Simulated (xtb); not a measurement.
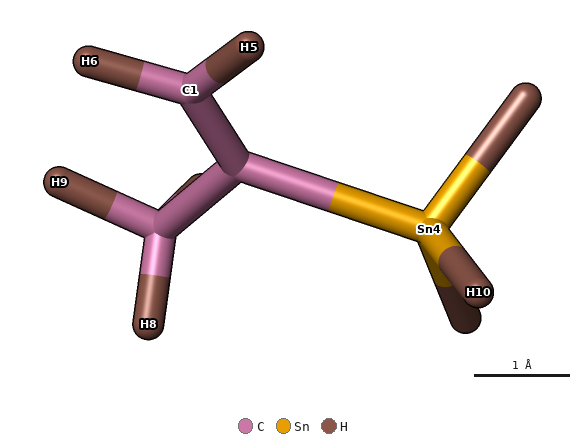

Fig. 1: The starting structure (stick view, seen at a tilt; atoms are numbered from 1 in the order of the input). Sticks mark near contacts. Bond lengths as drawn: C–C 1.25 to 1.56 Å, C–H 1.02 to 1.19 Å, C–Sn 2.13 Å and H–Sn 1.66 to 1.72 Å.

# Run report: C$_{3}$H$_{8}$Sn, geometry relaxation (part 1 of 4)

System: C$_{3}$H$_{8}$Sn, SMILES C=[C](C)[SnH3].
Method: GFN2-xTB (xtb 6.7.1).

## Output
```
* xtb version 6.7.1
   ID    Z sym.   atoms
    1    6 C      1-3
    2   50 Sn     4
    3    1 H      5-12

           -------------------------------------------------
          |                Calculation Setup                |
           -------------------------------------------------

          program call               : xtb geom.xyz --input xtb.inp --opt vtight --gfn 2 --parallel 1
          coordinate file            : geom.xyz
          omp threads                :                     1

           -------------------------------------------------
          |                 G F N 2 - x T B                 |
           -------------------------------------------------

      * Hamiltonian:
        H0-scaling (s, p, d)           1.850000    2.230000    2.230000
        zeta-weighting                 0.500000
      * Dispersion:
        s8                             2.700000
        a1                             0.520000
        a2                             5.000000
        s9                             5.000000
      * Repulsion:
        kExp                           1.500000    1.000000
        rExp                           1.000000
      * Coulomb:
        alpha                          2.000000
        third order                    shell-resolved
        anisotropic                    true
        a3                             3.000000
        a5                             4.000000
        cn-shift                       1.200000
        cn-exp                         4.000000
        max-rad                        5.000000

          ...................................................
          :                      SETUP                      :
          :.................................................:
          :  # basis functions                  30          :
          :  # atomic orbitals                  29          :
          :  # shells                           17          :
          :  # electrons                        24          :
          :  max. iterations                   250          :
          :  Hamiltonian                  GFN2-xTB          :
          :  restarted?                      false          :
          :  GBSA solvation                  false          :
          :  PC potential                    false          :
          :  electronic temp.          300.0000000     K    :
          :  accuracy                    1.0000000          :
          :  -> integral cutoff          0.2500000E+02      :
          :  -> integral neglect         0.1000000E-07      :
          :  -> SCF convergence          0.1000000E-05 Eh   :
          :  -> wf. convergence          0.1000000E-03 e    :
          :  Broyden damping             0.4000000          :
          :  net charge                          0          :
          :  unpaired electrons                  0          :
          ...................................................

 iter      E             dE          RMSdq      gap      omega  full diag
   1    -12.5509930 -0.125510E+02  0.420E+00    4.27       0.0  T
   2    -12.6172866 -0.662937E-01  0.868E+00    4.98       1.0  T
   3    -12.6523034 -0.350167E-01  0.700E+00    5.07       1.0  T
   4    -12.6622580 -0.995466E-02  0.304E+00    5.19       1.0  T
   5    -12.6787775 -0.165195E-01  0.486E-01    5.14       1.0  T
   6    -12.6794521 -0.674560E-03  0.156E-01    5.14       1.0  T
   7    -12.6794796 -0.275448E-04  0.842E-02    5.15       1.0  T
   8    -12.6794810 -0.132416E-05  0.345E-02    5.15       1.0  T
   9    -12.6794817 -0.742962E-06  0.165E-02    5.15       1.8  T
  10    -12.6794818 -0.123450E-06  0.527E-03    5.15       5.5  T
  11    -12.6794818 -0.988201E-08  0.411E-04    5.15      70.2  T
  12    -12.6794818 -0.613536E-10  0.446E-04    5.15      64.8  T

   *** convergence criteria satisfied after 12 iterations ***

         #    Occupation            Energy/Eh            Energy/eV
      -------------------------------------------------------------
         1        2.0000           -0.7600930             -20.6832
       ...           ...                  ...                  ...
         6        2.0000           -0.4984841             -13.5644
         7        2.0000           -0.4813193             -13.0974
         8        2.0000           -0.4499513             -12.2438
         9        2.0000           -0.4465180             -12.1504
        10        2.0000           -0.4346039             -11.8262
        11        2.0000           -0.4194891             -11.4149
        12        2.0000           -0.4025226             -10.9532 (HOMO)
        13                         -0.2134100              -5.8072 (LUMO)
        14                         -0.1770314              -4.8173
        15                         -0.1463129              -3.9814
        16                         -0.1168438              -3.1795
        17                         -0.1115562              -3.0356
       ...                                ...                  ...
        29                          0.8545300              23.2529
      -------------------------------------------------------------
                  HL-Gap            0.1891126 Eh            5.1460 eV
             Fermi-level           -0.3079663 Eh           -8.3802 eV

 SCC (total)                   0 d,  0 h,  0 min,  0.014 sec
 SCC setup                      ...        0 min,  0.000 sec (  2.019%)
 Dispersion                     ...        0 min,  0.000 sec (  0.762%)
 classical contributions        ...        0 min,  0.000 sec (  0.253%)
 integral evaluation            ...        0 min,  0.002 sec ( 12.358%)
 iterations                     ...        0 min,  0.007 sec ( 52.364%)
 molecular gradient             ...        0 min,  0.004 sec ( 29.907%)
 printout                       ...        0 min,  0.000 sec (  2.099%)

         :::::::::::::::::::::::::::::::::::::::::::::::::::::
         ::                     SUMMARY                     ::
         :::::::::::::::::::::::::::::::::::::::::::::::::::::
         :: total energy             -12.499591301387 Eh    ::
         :: gradient norm              0.215742736223 Eh/a0 ::
         :: HOMO-LUMO gap              5.146015364533 eV    ::
         ::.................................................::
         :: SCC energy               -12.679469389932 Eh    ::
         :: -> isotropic ES            0.002373270763 Eh    ::
         :: -> anisotropic ES          0.002977873125 Eh    ::
         :: -> anisotropic XC          0.009486521685 Eh    ::
         :: -> dispersion             -0.006833289294 Eh    ::
         :: repulsion energy           0.179878088545 Eh    ::
         :: add. restraining           0.000000000000 Eh    ::
         :: total charge              -0.000000000000 e     ::
         :::::::::::::::::::::::::::::::::::::::::::::::::::::

      -----------------------------------------------------------
     |                   =====================                   |
     |                        A N C O P T                        |
     |                   =====================                   |
     |               Approximate Normal Coordinate               |
     |                Rational Function Optimizer                |
      -----------------------------------------------------------
      -----------------------------------------------------------
     |                   =====================                   |
     |                        A N C O P T                        |
     |                   =====================                   |
     |               Approximate Normal Coordinate               |
     |                Rational Function Optimizer                |
      -----------------------------------------------------------

          ...................................................
          :                      SETUP                      :
          :.................................................:
          :   optimization level         verytight          :
          :   max. optcycles                   240          :
          :   ANC micro-cycles                  20          :
          :   degrees of freedom                30          :
          :.................................................:
          :   RF solver                   davidson          :
          :   write xtbopt.log                true          :
          :   linear?                        false          :
          :   energy convergence         0.1000000E-06 Eh   :
          :   grad. convergence          0.2000000E-03 Eh/α :
          :   maxmium RF displ.          1.0000000          :
          :   Hlow (freq-cutoff)         0.1000000E-01      :
          :   Hmax (freq-cutoff)         5.0000000          :
          :   S6 in model hess.         20.0000000          :
          ...................................................

generating ANC from exact Hessian ...
Using Lindh-Hessian (1995)
 Shifting diagonal of input Hessian by    9.7187196824867796E-003
 Lowest  eigenvalues of input Hessian
    0.000000    0.000000    0.000000    0.000000    0.000000    0.000000
    0.010000    0.010846    0.011058    0.011635    0.011840    0.012125
    0.013943    0.015410    0.015782    0.020869    0.026883    0.050676
 Highest eigenvalues
    0.512693    0.831844    1.000341    1.137544    1.324425    2.014348

........................................................................
.............................. CYCLE    1 ..............................
........................................................................

 iter      E             dE          RMSdq      gap      omega  full diag
   1    -12.6794818 -0.126795E+02  0.835E-05    5.15       0.0  T
   2    -12.6794818 -0.245315E-11  0.559E-05    5.15     516.5  T
   3    -12.6794818  0.446398E-11  0.266E-05    5.15    1083.8  T
     SCC iter.                  ...        0 min,  0.003 sec
     gradient                   ...        0 min,  0.004 sec
 * total energy  :   -12.4995913 Eh     change       -0.1432596E-09 Eh
   gradient norm :     0.2157424 Eh/α   predicted     0.0000000E+00 (-100.00%)
   displ. norm   :     0.3380634 α      lambda       -0.3892923E-01
   maximum displ.:     0.1255615 α      in ANC's #10, #7, #20, ...

........................................................................
.............................. CYCLE    2 ..............................
........................................................................

 iter      E             dE          RMSdq      gap      omega  full diag
   1    -12.6900120 -0.126900E+02  0.106E+00    5.11       0.0  T
   2    -12.6907408 -0.728798E-03  0.731E-01    5.21       1.0  T
   3    -12.6906586  0.822116E-04  0.314E-01    5.18       1.0  T
   4    -12.6908049 -0.146321E-03  0.161E-01    5.20       1.0  T
   5    -12.6908580 -0.530922E-04  0.415E-02    5.20       1.0  T
   6    -12.6908650 -0.701970E-05  0.251E-02    5.20       1.1  T
   7    -12.6908680 -0.296627E-05  0.136E-02    5.20       2.1  T
   8    -12.6908682 -0.186537E-06  0.583E-03    5.20       5.0  T
   9    -12.6908682 -0.324168E-08  0.340E-03    5.20       8.5  T
  10    -12.6908682 -0.745535E-08  0.765E-04    5.20      37.7  T
  11    -12.6908682 -0.332566E-09  0.243E-04    5.20     118.9  T
     SCC iter.                  ...        0 min,  0.006 sec
     gradient                   ...        0 min,  0.004 sec
 * total energy  :   -12.5235997 Eh     change       -0.2400840E-01 Eh
   gradient norm :     0.0679365 Eh/α   predicted    -0.2168916E-01 (  -9.66%)
   displ. norm   :     0.3622650 α      lambda       -0.1183926E-01
   maximum displ.:     0.2581875 α      in ANC's #10, #6, #8, ...

........................................................................
.............................. CYCLE    3 ..............................
........................................................................

 iter      E             dE          RMSdq      gap      omega  full diag
   1    -12.7028736 -0.127029E+02  0.877E-01    4.94       0.0  T
   2    -12.7028496  0.240350E-04  0.563E-01    4.94       1.0  T
   3    -12.7017164  0.113319E-02  0.464E-01    4.96       1.0  T
   4    -12.7032429 -0.152650E-02  0.621E-02    4.95       1.0  T
   5    -12.7032424  0.482556E-06  0.270E-02    4.95       1.1  T
   6    -12.7032473 -0.488699E-05  0.162E-02    4.95       1.8  T
   7    -12.7032473 -0.160001E-07  0.117E-02    4.95       2.5  T
   8    -12.7032474 -0.104707E-06  0.429E-03    4.95       6.7  T
   9    -12.7032474 -0.909116E-08  0.119E-03    4.95      24.2  T
  10    -12.7032474 -0.131859E-08  0.315E-04    4.95      91.7  T
  11    -12.7032474 -0.811404E-10  0.347E-05    4.95     831.2  T
     SCC iter.                  ...        0 min,  0.006 sec
     gradient                   ...        0 min,  0.004 sec
 * total energy  :   -12.5255720 Eh     change       -0.1972288E-02 Eh
   gradient norm :     0.0420155 Eh/α   predicted    -0.6696499E-02 ( 239.53%)
   displ. norm   :     0.2205727 α      lambda       -0.4336540E-02
   maximum displ.:     0.1491587 α      in ANC's #10, #13, #7, ...

........................................................................
.............................. CYCLE    4 ..............................
........................................................................

 iter      E             dE          RMSdq      gap      omega  full diag
   1    -12.7019255 -0.127019E+02  0.516E-01    5.11       0.0  T
   2    -12.7019554 -0.298882E-04  0.301E-01    5.11       1.0  T
   3    -12.7017715  0.183846E-03  0.169E-01    5.11       1.0  T
   4    -12.7019774 -0.205841E-03  0.405E-02    5.11       1.0  T
   5    -12.7019776 -0.237341E-06  0.228E-02    5.11       1.3  T
   6    -12.7019781 -0.456145E-06  0.131E-02    5.11       2.2  T
   7    -12.7019784 -0.316508E-06  0.363E-03    5.11       8.0  T
   8    -12.7019784 -0.100532E-07  0.118E-03    5.11      24.4  T
   9    -12.7019784  0.146922E-10  0.990E-04    5.11      29.1  T
  10    -12.7019784 -0.743492E-09  0.252E-04    5.11     114.6  T
     SCC iter.                  ...        0 min,  0.005 sec
     gradient                   ...        0 min,  0.004 sec
 * total energy  :   -12.5277396 Eh     change       -0.2167567E-02 Eh
   gradient norm :     0.0079414 Eh/α   predicted    -0.2273761E-02 (   4.90%)
   displ. norm   :     0.1281942 α      lambda       -0.4086155E-03
   maximum displ.:     0.1044102 α      in ANC's #6, #7, #8, ...

........................................................................
.............................. CYCLE    5 ..............................
........................................................................

 iter      E             dE          RMSdq      gap      omega  full diag
   1    -12.7013944 -0.127014E+02  0.541E-01    5.14       0.0  T
   2    -12.7014224 -0.280611E-04  0.331E-01    5.14       1.0  T
   3    -12.7012193  0.203148E-03  0.225E-01    5.14       1.0  T
   4    -12.7014604 -0.241097E-03  0.311E-02    5.14       1.0  T
   5    -12.7014633 -0.292008E-05  0.149E-02    5.14       1.9  T
   6    -12.7014639 -0.580423E-06  0.123E-02    5.14       2.3  T
   7    -12.7014641 -0.198399E-06  0.575E-03    5.14       5.0  T
   8    -12.7014641 -0.263827E-07  0.201E-03    5.14      14.4  T
   9    -12.7014641 -0.118228E-08  0.748E-04    5.14      38.6  T
  10    -12.7014641 -0.402883E-09  0.171E-04    5.14     168.4  T
     SCC iter.                  ...        0 min,  0.005 sec
     gradient                   ...        0 min,  0.004 sec
 * total energy  :   -12.5277715 Eh     change       -0.3189838E-04 Eh
   gradient norm :     0.0059893 Eh/α   predicted    -0.2076657E-03 ( 551.02%)
   displ. norm   :     0.0674235 α      lambda       -0.1937200E-03
   maximum displ.:     0.0559675 α      in ANC's #6, #7, #3, ...

........................................................................
.............................. CYCLE    6 ..............................
........................................................................
```

Time and hardware: the xtb run behind this (12 atoms in its input) took 0.28 s on one thread of Intel Xeon at 2.5 GHz (Skylake/Cascade Lake). The command was `xtb geom.xyz --input xtb.inp --opt vtight --gfn 2 --parallel 1 | tee run.log`. The host was shared with other jobs.
